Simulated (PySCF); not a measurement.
# C4H6F3OP (SMILES O=P1(C(F)(F)F)CCC1): what the fields show

Input

```
{"job": {"kind": "nmr", "xc": "PBE0", "basis": "pcSseg-1"}, "charge": 0, "multiplicity": 1}
O      1.188667     0.179080    -2.161021
P      0.562432     0.048335    -0.850968
C      1.803188    -0.559841     0.442417
F      2.824036     0.293867     0.542463
F      2.292915    -1.749184     0.086281
F      1.285128    -0.700585     1.669254
C     -0.996911    -0.869622    -0.488650
C     -1.434221     0.269978     0.459478
C     -0.428100     1.350361     0.002192
H     -0.942714    -1.861538    -0.046902
H     -1.601851    -0.916232    -1.394177
H     -2.475648     0.562600     0.341879
H     -1.266032    -0.002539     1.499558
H      0.032271     1.937781     0.792624
H     -0.847572     2.025528    -0.743684
```

Command:

```sh
OMP_NUM_THREADS=1 python probes_run.py task.json out
```

Geometry: GFN2-xTB.

Level of theory: PySCF, PBE0/pcSseg-1, SCF density, gas phase, non-relativistic.

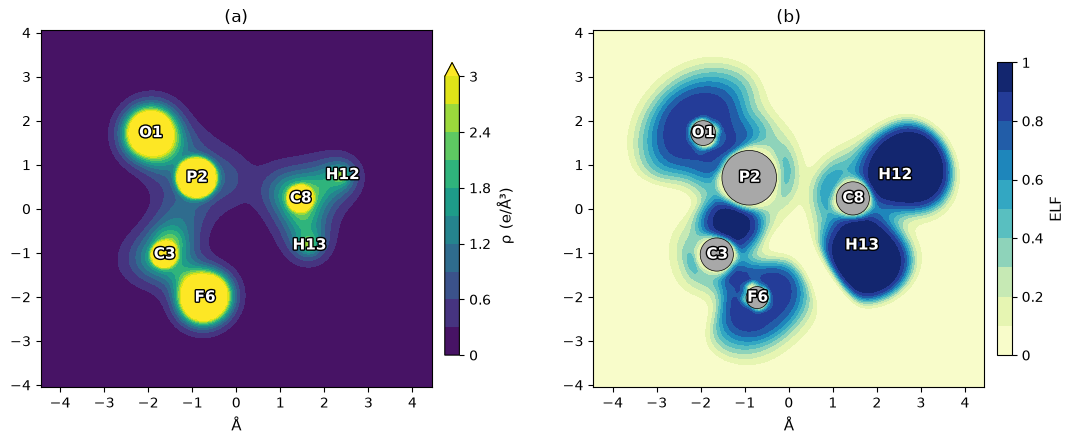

Figure 1. (a) total electron density; (b) electron localisation function on the plane of atoms O1, P2 and C3. Grey discs cover the atomic cores in the ELF map.

Q: Describe what can be read from this map.

A:
- Atoms in the plane: O, P, C, F and H.
- C–F (1.34 Å): ρ at the midpoint is about 2.4 e/Å³; the ELF peaks at about 0.85 between the atoms, as expected for a shared but strongly polarised pair.
- P–O (1.46 Å): the density is about 1.9 e/Å³ at the midpoint; the ELF peaks at about 0.80 between the atoms; a polar covalent bond.
- C–H (1.09 Å): the density is about 2 e/Å³ at the midpoint; the ELF climbs to about 1 towards the hydrogen, as it does in any bond to H; an ordinary covalent bond to hydrogen.
- C–P (1.89 Å): ρ at the midpoint is about 1.2 e/Å³; the ELF peaks at about 1 between the atoms; localised, covalent bonding.
- The ELF also peaks beside F6 and O1, away from the bonds: lone-pair regions.

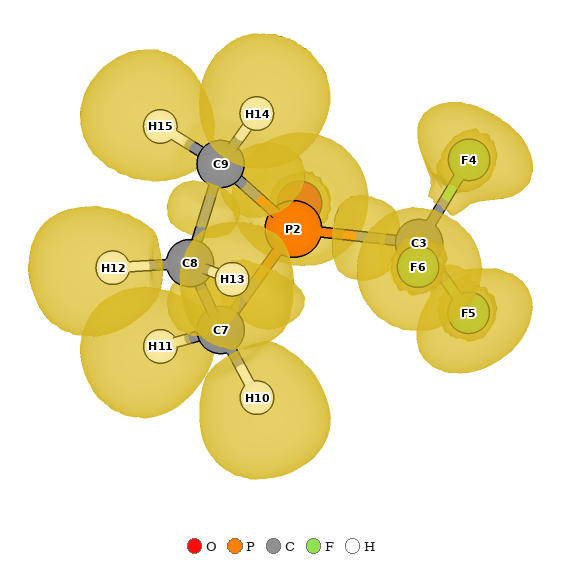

Figure 2. Isosurface of the ELF at 0.75 (yellow), seen at a tilt. Core shells and regions of very low density are left out.

Q: Where are the electrons localised?

A: The ELF exceeds this value in two regions between bonded C–C atoms (shared pairs), three regions between bonded C–P atoms (shared pairs), six regions around hydrogen nuclei, three regions on F in which the atom's valence shell and bonds are merged and one region wrapped around O (its lone pairs, merged into a ring or cap). Profiles from the grid: C–F (1.33 Å): the ELF peaks at about 0.85 between the atoms; a shared but strongly polarised pair.

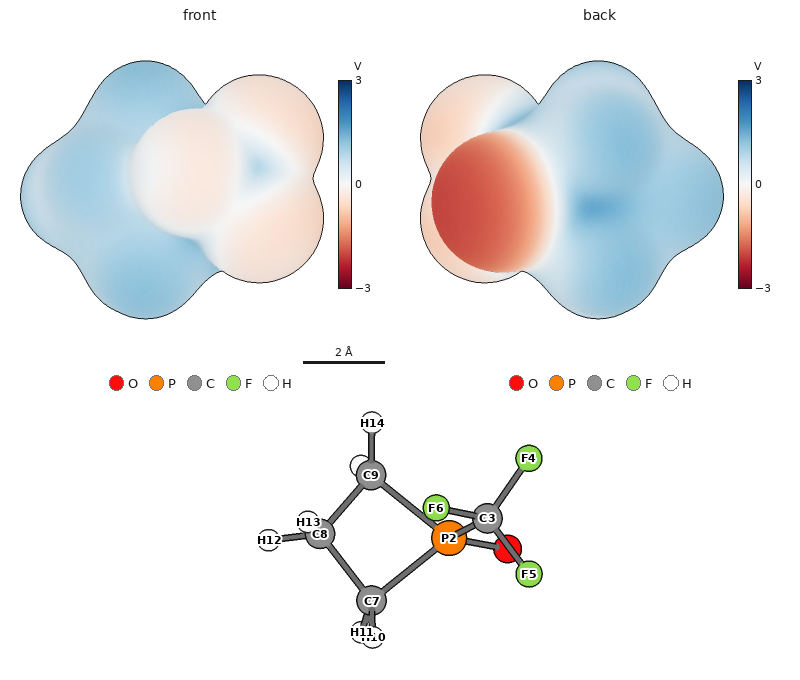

Figure 3. The electrostatic potential painted on the density surface at 0.002 e/bohr³, seen from the front and from behind; red is negative and blue positive. The bare structure is drawn below in the same view.

Q: Which sites attract a positive test charge, and which a negative one?

A: A positive charge is drawn to the negative regions and a negative charge to the positive ones. The most negative region (about −2.0 V) lies over O1, the most positive (about +1.4 V) over P2, C7, C8 and C9. O1 is a likely acceptor of a hydrogen bond.

Timing: the PBE0/pcSseg-1 NMR shielding run behind this (15 atoms in its input) took 61 s of wall time on one thread of Arm Neoverse N1, with a peak memory of 0.84 GiB. The host was shared with other jobs.
